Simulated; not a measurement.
# C5H8 (1,4-pentadiene) at wB97X/6-31G(d) (spherical functions)

Aim: the electronic atomisation energy of C5H8 (1,4-pentadiene) at wB97X/6-31G* (spherical functions), from 3 runs. 

Program for the calculation: unnamed code.

25 further runs of the same task are left out: 25 set aside as unsound or not needed.

## 1. The system as given

C5H8 has 13 atoms, charge 0, and is taken as a singlet. As SMILES, `C=CCC=C`. Geometry: relaxed at PBE0-D4/def2-TZVP. This is one conformer, not always the lowest.

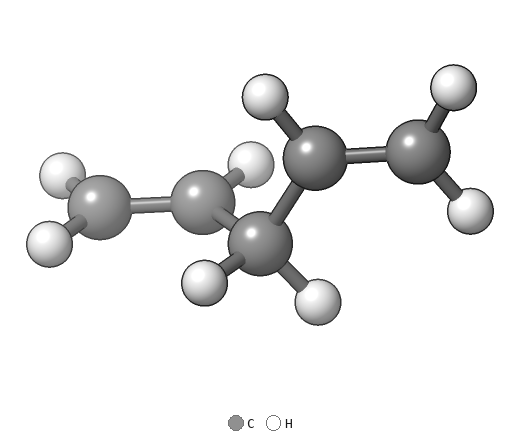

The structure, seen from a chosen angle (carbon grey, hydrogen white).

## 2. The energy at wB97X/6-31G(d) (spherical functions)

The input, molecule.yaml:

```yaml
crystal:
  periodic: [false, false, false]
  atoms:
    - {symbol: C, position_ang: [-0.915460, 1.603210, -1.477320]}
    - {symbol: C, position_ang: [0.029350, 0.880420, -0.893480]}
    - {symbol: C, position_ang: [-0.156070, -0.510820, -0.370950]}
    - {symbol: C, position_ang: [0.061710, -0.583130, 1.109020]}
    - {symbol: C, position_ang: [1.009800, -1.294020, 1.702060]}
    - {symbol: H, position_ang: [-1.916380, 1.209870, -1.628060]}
    - {symbol: H, position_ang: [-0.724340, 2.610440, -1.828840]}
    - {symbol: H, position_ang: [1.019910, 1.308400, -0.752450]}
    - {symbol: H, position_ang: [-1.168910, -0.850990, -0.614460]}
    - {symbol: H, position_ang: [0.544880, -1.190850, -0.868020]}
    - {symbol: H, position_ang: [-0.614050, 0.017810, 1.714420]}
    - {symbol: H, position_ang: [1.705180, -1.899450, 1.128320]}
    - {symbol: H, position_ang: [1.124390, -1.300900, 2.779760]}
basis:
  gaussian:
    orbitals: 6-31G_st_-spherical.json
hamiltonian:
  xc: {name: wB97X}
accuracy: high
output: {orbitals: {seedname: orbitals}}
```

The basis set 6-31G* is read from a file made from the Basis Set Exchange's data (not shown).

Command:

```
$ dft run molecule.yaml --threads 1 --pin off --max-ram 3480MiB --events-out events.jsonl --progress --plain --runs-dir runs
```

The program printed:

```text
Warning: RAYON_NUM_THREADS=1 ignored (pool sized by the plan → 1); use --threads N
Functional definition: wB97X
  name "wB97X"
  parameter omega = 0.3/bohr
  parameter cx = 0.157706
  parameter cx1 = 0.726479
  parameter cx2 = 1.04760
  parameter cx3 = -5.70635
  parameter cx4 = 13.2794
  parameter css1 = -4.33879
  parameter css2 = 18.2308
  parameter css3 = -31.7430
  parameter css4 = 17.2901
  parameter cos1 = 2.37031
  parameter cos2 = -11.3995
  parameter cos3 = 6.58405
  parameter cos4 = -3.78132
  exchange = spin_sum(e_x_unif_sr(omega)*poly(b97_u_x, 1 - cx, cx1, cx2, cx3, cx4)) + cx*exact_x_sr(omega)
      + exact_x_lr(omega)
  correlation = spin_sum(e_c_pw_same_spin*poly(b97_u_same, 1, css1, css2, css3, css4))
      + integral(e_c_pw_opposite_spin*poly(b97_u_opposite, 1, cos1, cos2, cos3, cos4))
2153 factors; integrals over basis functions are off by at most 7.6e-9 eV
386 factors; integrals over basis functions are off by at most 1.4e-9 eV
mean field evaluation 1: about -5309.8296 eV, gradient 3.1e1 eV
mean field evaluation 2: about -5311.6382 eV, gradient 1.7e1 eV
mean field evaluation 4: about -5312.3669 eV, gradient 3.7e-1 eV
mean field evaluation 8: about -5312.5815 eV, gradient 1.5e-2 eV
mean field evaluation 16: about -5312.5815 eV, gradient 4.5e-6 eV
mean field -5312.58151045 eV, -195.2337695118 hartree, gradient 6.1e-8 eV, S^2 0.000000; 0 other end points of the search recorded, 0 dependent functions left out
reference -5312.58150801 eV, -195.2337694224 hartree; 19, 19 occupied and 67, 67 virtual orbitals, 2153 factors
Total energy: -5312.58150801 eV, -195.2337694224 hartree
```

Wall time 29 s (1 thread of Arm Neoverse V2, shared host); peak memory 0.54 GiB.

## 3. The C atom

The input, molecule.yaml:

```yaml
crystal:
  periodic: [false, false, false]
  atoms:
    - symbol: C
      position_ang: [0.000000, 0.000000, 0.000000]
basis:
  gaussian:
    orbitals: 6-31G_st_-spherical.json
magnetization:
  spin_polarized: true
  initial_magnetization: 2
hamiltonian:
  xc: {name: wB97X}
accuracy: high
```

The basis set 6-31G* is read from a file made from the Basis Set Exchange's data (not shown).

Run the same way, it converges to -37.83308 Eh (log not shown).

## 4. The H atom, same level

The input, in.yaml:

```yaml
crystal:
  periodic: [false, false, false]
  atoms:
    - {symbol: H, position_ang: [0.000000, 0.000000, 0.000000]}
basis:
  gaussian: {orbitals: "6-31G*"}
magnetization: {spin_polarized: true, initial_magnetization: 1}
hamiltonian: {xc: {name: wB97X}}
accuracy: high
```

Run the same way, it converges to -0.49932 Eh (log not shown).

## 5. What came out

Level: wB97X/6-31G* (spherical functions).

```
                     quantity          value
       molecule: total energy  -195.23377 Eh
        molecule: HOMO energy       -9.47 eV
        molecule: LUMO energy        2.66 eV
      molecule: HOMO–LUMO gap       12.12 eV
         C atom: total energy   -37.83308 Eh
                 C atom: ⟨S²⟩          2.004
         H atom: total energy    -0.49932 Eh
                 H atom: ⟨S²⟩          0.750
electronic atomisation energy      56.431 eV
```

Taking the molecule apart into free atoms costs 56.43 eV (5445 kJ/mol), before zero-point energy and without spin-orbit coupling.
